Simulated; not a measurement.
# Gate voltage at the highest density: 1T-HfS2 monolayer

A layer charged from two gates alike needs a voltage that grows with the carrier density; the slope is e over the total capacitance.

How it was computed: unnamed code, plane waves with PAW datasets (the program's set soft_2), PBE-D3(BJ); isolated slab, charged sheets 4 Å from the outer atoms behind model barriers, atoms held, Fermi-Dirac smearing of 0.02585 eV. The voltage is that of the gates (their mean) against the layer's Fermi level, from the uncharged case, which has a gap of 1.21 eV.

```tsv
run	added electrons (10¹³ per cm²)	gate voltage (V)
run 1	1.00	0.88
run 2	2.00	1.19
run 3	4.00	1.77
run 4	7.00	2.64
run 5	11.00	?
```

**Question.** What value belongs in the row marked “?”, and how far can the other rows tell?

A least-squares line through the 4 rows shown has slope 0.2924 and intercept 0.5966; no row lies more than 0.01 V off it. The capacitance is 1.602/0.2924 = 5.48 µF/cm², against 4.43 µF/cm² for plates 4 Å apart in vacuum on both sides; it is the larger, as where the added charge has its centre outside the outer atoms (not examined here). The intercept is mostly the shift of the Fermi level from inside the gap to the band edge. At 11.00 it gives 0.2924 × 11.00 + 0.5966 = 3.81 V, beyond the rows fitted. Rounding and scatter of the rows alone allow about ±0.023 V there.

The run itself gives 3.78 V: a miss of −0.03 V, or 0.8 % of the value. The capacitance rises a little towards the highest density.

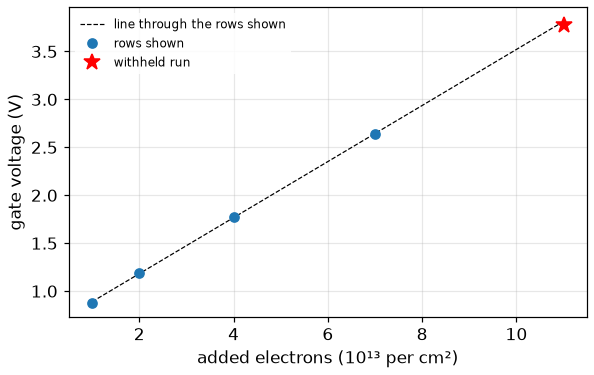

The fit and the withheld run.

**Limits.** The gates are model sheets, not atoms, and low densities sample few k-points. Spin-orbit coupling is left out, which changes the bands of elements this heavy.

Wall times in the study that this comes from, which may hold more runs than are used here (PBE-D3(BJ), HfS2, 3 atoms, cutoff 420 eV), all on 4 threads of Arm Neoverse V2, shared host:

| run | charge | k-mesh | wall time |
| --- | --- | --- | --- |
| cell relaxation | 0 | 12×12×1 | 16 s |
| SCF, bands and DOS | 0 | 48×48×1 | 66 s |
| SCF | -0.011334 | 48×48×1 | 72 s |
| SCF | -0.02267 | 48×48×1 | 76 s |
| SCF | -0.04534 | 48×48×1 | 74 s |
| SCF | -0.079344 | 48×48×1 | 66 s |
| SCF | -0.124682 | 48×48×1 | 65 s |
| SCF, bands and DOS | +0.02267 | 48×48×1 | 79 s |
| SCF, bands and DOS | +0.068008 | 48×48×1 | 76 s |

[Logs are printed without paths, hosts, clocks, repeated set-up lines and the standing remarks that a program may print on its own settings, such as how far it seeks lower states.]
